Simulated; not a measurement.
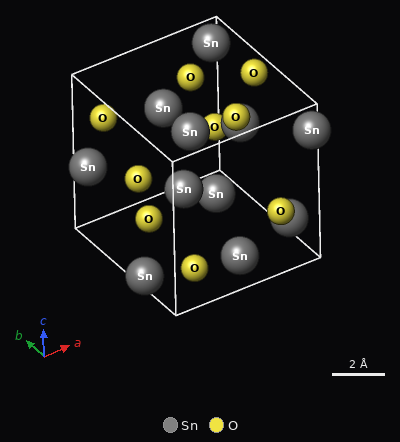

Figure 1. The structure as given in the input (spheres-only view of the cell of the calculation, seen at an oblique angle).

Single-point calculation of SnO (part 1 of 2)

- system: SnO (disordered cell, 18 atoms in the cell)
- method: DFT PBE+D3(BJ), scalar-relativistic, plane waves, PAW, no spin polarisation

It belongs to a series of runs on one base structure; here: last frame at 2590 K on a finer mesh. Figures and captions count atoms from 1; the log counts them from 0 in places.

The input
```yaml
crystal:
  lattice:
    - [7.068323, 0.244929, -0.08656]
    - [0.244929, 7.226276, 0.098557]
    - [-0.08656, 0.098557, 7.177885]
  atoms:
    - { symbol: Sn, position: [0.4139585123, 0.4236304333, 0.8000905301] }
    - { symbol: Sn, position: [0.9418455902, 0.9718951422, 0.8663814817] }
    - { symbol: Sn, position: [0.3706847533, 0.4395277346, 0.4329673854] }
    - { symbol: Sn, position: [0.0508082602, 0.9310021932, 0.4182347623] }
    - { symbol: Sn, position: [0.9973328928, 0.3030904427, 0.0863897677] }
    - { symbol: Sn, position: [0.5158800102, 0.1001787666, 0.1383289585] }
    - { symbol: Sn, position: [0.7019822782, 0.6012437357, 0.1873186751] }
    - { symbol: Sn, position: [0.5600086529, 0.9070762778, 0.6220295188] }
    - { symbol: Sn, position: [0.8196185607, 0.5146883969, 0.6516526509] }
    - { symbol: O, position: [0.8212863204, 0.1271606122, 0.2967586282] }
    - { symbol: O, position: [0.1542583173, 0.9171554513, 0.7067176254] }
    - { symbol: O, position: [0.590259558, 0.6693300468, 0.9467781099] }
    - { symbol: O, position: [0.0894446174, 0.382505538, 0.3787248268] }
    - { symbol: O, position: [0.2441696558, 0.1608735138, 0.1255282068] }
    - { symbol: O, position: [0.604954425, 0.2369204865, 0.9305224984] }
    - { symbol: O, position: [0.8258979882, 0.7835494797, 0.4704467261] }
    - { symbol: O, position: [0.9556740861, 0.5634139357, 0.899680394] }
    - { symbol: O, position: [0.290702487, 0.7777824439, 0.3380397473] }
basis:
  ecutwfc: 420
kpoints:
  mp_grid: { grid: [3, 3, 3] }
hamiltonian:
  xc: pbe
  dispersion: d3bj
scf:
  occupations: { method: fermi_dirac, width: 0.2232 }
output:
  forces: true
  stress: true
  eigenvalues: true
  populations: true
  write_density: true
  write_potential: true
  elf: true
  volumetric_format: npy
```

Run on 2 threads of Intel Xeon @ 2.70GHz, 189 GiB of memory available, shared host.

Run as:
```bash
dft run input.yaml --threads 2 --pin off --max-ram 5120MiB --backend cpu --events-out ev --progress --plain --runs-dir out
```

Output
```
band count auto-derived: 115 (N_el = 180.0; filled up to band 90; 108 by the electrons, moments and atoms)
Engine: dft, x86_64-unknown-linux-gnu
Pseudopotentials: kind: paw
Pseudopotential: Sn, paw, valence charge 14, recommended cutoff 420 eV (normal), Sn.paw
Pseudopotential: O, paw, valence charge 6, recommended cutoff 420 eV (normal), O.paw
Functional definition: PBE
  parameter kappa = 0.804
  parameter beta = 0.06672455060314922
  exchange = pbe_x(kappa = kappa, mu = beta*pi^2/3)
  correlation = pbe_c(beta = beta)
Crystal: 18 atoms, lattice volume = 366.072 Å³
Basis set: ecut = 420 eV, 7129 PW (Γ), exchange–correlation on 96×100×96 points (8 copies of the dense FFT grid, shifted against one another)
Bands: 115, of which v1, the nominal top of the filled ones, is band 90 counted from 1 (89 counted from 0)
Symmetry: 1 space group operations
Space group: P1 (ITA 1), of the structure as read, at distance tolerance 7.2e-5 Å
k-points: 14 of 27 (time reversal used)
Non-local potential: Sn, projectors of the file, l = 0: 2, l = 1: 2, l = 2: 2, l = 3: 2
Non-local potential: O, projectors of the file, l = 0: 2, l = 1: 2, l = 2: 1
PAW form: soft (Blöchl's): semilocal exchange-correlation on the pseudo side does not see the compensation charge
PAW one-centre angular grid: Sn, 590 points (default); XC on 64 Gauss nodes
PAW one-centre angular grid: O, 110 points (default); XC on 64 Gauss nodes
Initial density: superposition of atomic densities (neutral atoms: chi_scale 0, normalization atom), corrected by the library's trained network
Initial wavefunctions: pseudopotential atomic-orbital guess
Functional: x = pbe(κ = 0.804, μ = 0.2195149727645171), c = pbe(β = 0.06672455060314922)
SCF iter   1: F=—  HF=-59317.500457 eV  |F-HF|=—  |Δ(HF+E_count)|=         —  Δρ=4.06e-3  dr2=1.03e-1  ethr=1.77e-3  ⟨swp⟩=6.6  Hψ=6549  notcnv=0
preconditioner: auto → LDOS  [metal: Δε(μ)=0.056 eV  Ē_g=17.979 eV  σ=0.223 eV  W_gap=0.06  n_scr=82 (ndim 8)  ℏωp=26.0 eV  f_vac=0.067  D(μ)=6.20/eV (n_scr^D=28)  β→1.0]
SCF iter   2: F=—  HF=-59317.493048 eV  |F-HF|=—  |Δ(HF+E_count)|=   7.41e-3  Δρ=1.74e-3  dr2=1.33e-2  ethr=5.74e-5  ⟨swp⟩=2.1  Hψ=2537  notcnv=0
SCF iter   3: F=—  HF=-59317.491020 eV  |F-HF|=—  |Δ(HF+E_count)|=   2.03e-3  Δρ=8.92e-4  dr2=4.70e-3  ethr=7.41e-6  ⟨swp⟩=2.0  Hψ=2889  notcnv=0
SCF iter   4: F=—  HF=-59317.489810 eV  |F-HF|=—  |Δ(HF+E_count)|=   1.21e-3  Δρ=3.55e-4  dr2=7.29e-4  ethr=2.61e-6  ⟨swp⟩=2.0  Hψ=2240  notcnv=0
SCF iter   5: F=—  HF=-59317.489671 eV  |F-HF|=—  |Δ(HF+E_count)|=   1.39e-4  Δρ=9.37e-5  dr2=6.38e-5  ethr=4.05e-7  ⟨swp⟩=2.9  Hψ=3058  notcnv=0
SCF iter   6: F=—  HF=-59317.489563 eV  |F-HF|=—  |Δ(HF+E_count)|=   1.08e-4  Δρ=2.45e-5  dr2=3.21e-6  ethr=3.54e-8  ⟨swp⟩=2.0  Hψ=2876  notcnv=0
SCF iter   7: F=—  HF=-59317.489563 eV  |F-HF|=—  |Δ(HF+E_count)|=   4.86e-8  Δρ=7.24e-6  dr2=2.44e-7  ethr=1.78e-9  ⟨swp⟩=2.0  Hψ=2878  notcnv=0
SCF iter   8: F=-59317.489563 eV  HF=-59317.489563 eV  |F-HF|=3.55e-9  |Δ(HF+E_count)|=   4.54e-8  Δρ=2.08e-6  dr2=1.95e-8  ethr=5.56e-11  ⟨swp⟩=12.0  Hψ=11509  notcnv=0
WARN: dispersion: an atom stands within reach of a switch of its C6 between two reference coordination numbers of its element: through that C6 alone, e_disp changes by 0.025 eV or more while the distances to its neighbours run over a stretch of 0.05 Å that contains this geometry (sites counted from 0 in the run's list of atoms or, in a supercell that it derives, in that cell's: here a list of 18) — site 7 (Sn): coordination number 3.272 (about 2.88 to 3.67 with every neighbour 0.05 Å farther or nearer), switch near 3.419 between the references 2.926 (weight 0.76) and 3.912 (weight 0.24), e_disp changing by some 0.04 eV. This is how the published method behaves, and the energy and the forces stay consistent. Where you compare this geometry's total energy with another's, compare their components.e_disp too, and, where the geometries are yours to choose, keep both on one side of the switch, which a site's coordination number tells: a relaxation that ends in reach of it can search the other side under relax.adjacent_minimum: search, except where no move that the cell, the constraints and the symmetry allow carries the atom there
SCF 1 converged in 8 iterations: F = -59317.489563 eV  dr2 = 1.95e-8
  greatest PAW one-centre occupation: 0.993 electrons in one spin orbital (limit 2), on the Sn atom at site 3 (counted from 0), in its partial waves of l = 2
```

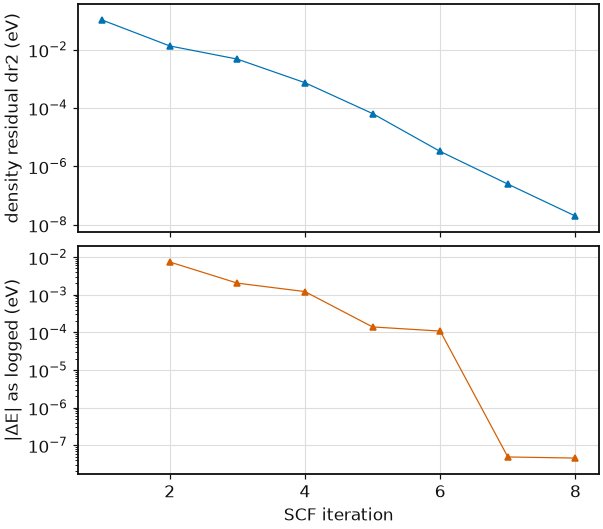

Figure 2. Convergence of the self-consistent field: density residual dr2 and size of the energy change against the SCF iteration. The residual falls at every step.

```
SCF converged after 8 iterations
Free energy (F): -59317.489563 eV
Harris-Foulkes:  -59317.489563 eV  (|F-HF|=3.55e-9)
Internal energy: -59316.491139 eV  (E = F + TS)
E sigma→0 (E₀):  -59316.990351 eV
Entropy (-TS):   -0.998424 eV (-55.468 meV/atom)
Fermi energy:    7.673100 eV
--- Per-component energies (eV) ---
  E_band       = -1186.059078
  E_kinetic    = 3233.958327
  E_local      = -13234.308643  (includes V_loc(G=0)·N_el)
  E_nonlocal   = 145.561132
  E_hartree    = 6942.710840
  E_xc         = -4097.494455
  E_vxc        = -1698.085332  (∫ρ·V_xc dr)
  E_paw        = -38649.262233  (= ΣΔE_a)
  E_vpaw       = -3518.627843  (= ΣTr[D̂ρ^β])
  E_aug_tail   = 0.021224  (compensation charges beyond the density's cutoff)
  E_ewald      = -13653.985096
  E_disp       = -3.692235  (pairwise vdW)
  E_smearing   = -0.998424  (= −TS)
  E_closure    = 0.000000  (closes the sum)
  Σ components = -59317.489563   (vs F -59317.489563, Δ=0.00e0)
--- Forces (eV/Å), atoms counted from 1 ---
  atom   1  Sn    -0.08380297     1.31748514     2.54435165
  atom   2  Sn    -0.88475665    -0.55388747     0.96791772
  atom   3  Sn    -1.34576452     0.73475044    -2.99120089
  atom   4  Sn     1.04769665     0.71155314    -0.30333131
  atom   5  Sn    -0.83897391     0.67234931     1.68768212
  atom   6  Sn     1.30940477    -2.54500192     2.87265639
  atom   7  Sn     0.28740286    -0.13053533     1.00228197
  atom   8  Sn    -0.58515210     0.08582418    -0.23063051
  atom   9  Sn     0.73942770    -0.40875816    -0.27988408
  atom  10  O      1.24731963    -0.34557450    -0.21737967
  atom  11  O      0.72992289     0.35195249    -1.90933989
  atom  12  O     -1.95884531     0.17447719    -2.36284541
  atom  13  O      0.25197235     0.62193176     0.27844721
  atom  14  O     -0.43978588    -0.31769710    -0.62560413
  atom  15  O      0.60297651     1.29052712    -2.02734712
  atom  16  O     -0.77351150    -1.26727465     0.73254377
  atom  17  O      0.96156894    -0.07823324     0.08770197
  atom  18  O     -0.26712683    -0.31384631     0.77406688
  max |Σ_I F_I| component: 8.67e-5 eV/Å
--- Stress (GPa, compression-positive) ---
        1.112206       0.039189      -1.422708
        0.039188      -2.085449       0.026224
       -1.422709       0.026224       1.445475
  P = ⅓ Tr σ = 0.1574 GPa (1.574 kbar)
--- Band table (eV; the first three rows and the last of 14) ---
  k-point 0: bands = ["-14.6628", "-14.5512", "-14.4567", "-14.3879", "-14.3521", "-14.2994", "-14.2841", "-14.2742", "-14.2545", "-14.2479", "-14.2392", "-14.2365", "-14.1900", "-14.1711", "-14.1590", "-14.1367", "-14.1042", "-14.0808", "-14.0611", "-14.0379", "-14.0368", "-14.0241", "-14.0233", "-14.0129", "-13.9810", "-13.9698", "-13.9663", "-13.9301", "-13.9202", "-13.9103", "-13.8993", "-13.8707", "-13.8634", "-13.8454", "-13.8333", "-13.8275", "-13.8195", "-13.7980", "-13.7839", "-13.7736", "-13.7392", "-13.7128", "-13.6449", "-13.6339", "-13.5284", "-11.1484", "-10.9832", "-10.2457", "-10.1409", "-10.0602", "-9.6111", "-9.6030", "-9.4141", "-9.2423", "-1.3082", "-0.9406", "-0.5394", "-0.1606", "0.4167", "0.7520", "1.0132", "1.4003", "1.6884", "2.3961", "2.6978", "2.9279", "3.1211", "3.2491", "3.3528", "3.5852", "3.6815", "3.7014", "3.9003", "4.1963", "4.3713", "4.4844", "4.5716", "4.6437", "4.9038", "5.1795", "5.2435", "5.3373", "5.5259", "5.7851", "5.8957", "6.0718", "6.1744", "6.5038", "7.1242", "7.5345", "7.8078", "8.1541", "8.4647", "8.8065", "9.0027", "9.5350", "9.8724", "10.0741", "10.1501", "10.5054", "11.2255", "11.3263", "11.6052", "11.8406", "12.3191", "12.3961", "12.6221", "12.8445", "13.1661", "13.3443", "13.8290", "14.0545", "14.3231", "14.4983", "14.7956"]
```

Timing: the PBE+D3(BJ) single point behind this (18 atoms in its input) took 59 s on 2 threads of Intel Xeon at 2.7 GHz. The machine was shared, so the time is rough. The program was a development build.
